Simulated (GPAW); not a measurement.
# Across a slab of BAs

BAs, cubic, space group F4̄3m (No. 216), a = 4.815 Å. An unrelaxed 9.6 Å thick slab with its faces normal to [001] was run with PBE in GPAW. The curves are averages over planes parallel to the faces: above, the electron density less that of free spherical atoms; below, what this does to the electrostatic potential. Grey lines mark the atomic planes; the vacuum lies on both sides.

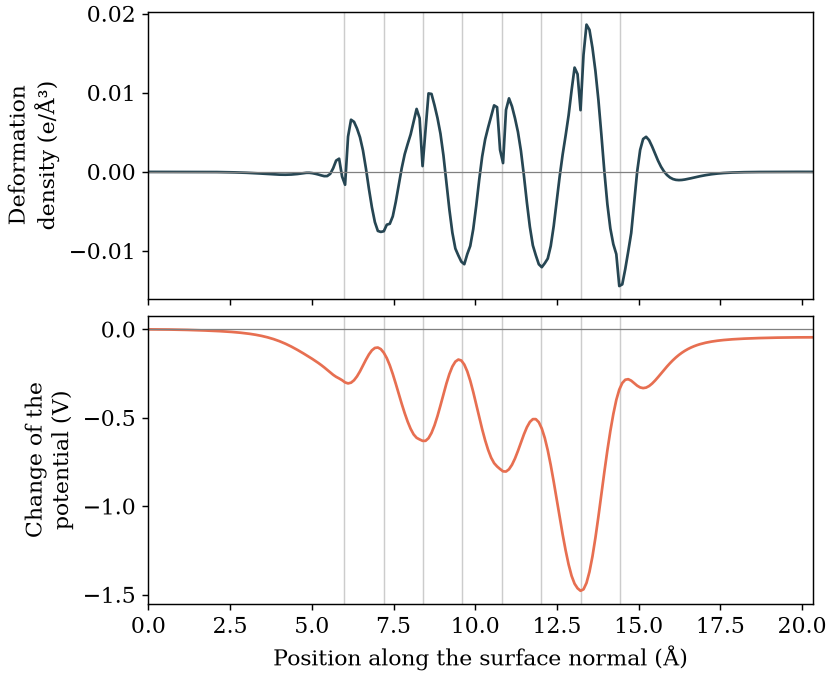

Averaged over the slab the potential changes by −0.60 V. Superposed free atoms alone have a mean inner potential of 17.55 V, so the slab comes to 16.95 V. Free atoms have wide outer clouds; in the solid these are drawn in, which lowers the mean potential.

Unless a measurement is named, the values are calculated.

Wall times of the underlying runs (GPAW, PBE, BAs, cutoff 550 eV), all on 4 MPI ranks of Arm Neoverse V2, shared host:

| run | atoms | k-mesh | wall time |
| --- | --- | --- | --- |
| SCF and density | 2 | 7×7×7 | 3.5 s |
| slab of the crystal | – | 4×4×1 | 60 s |
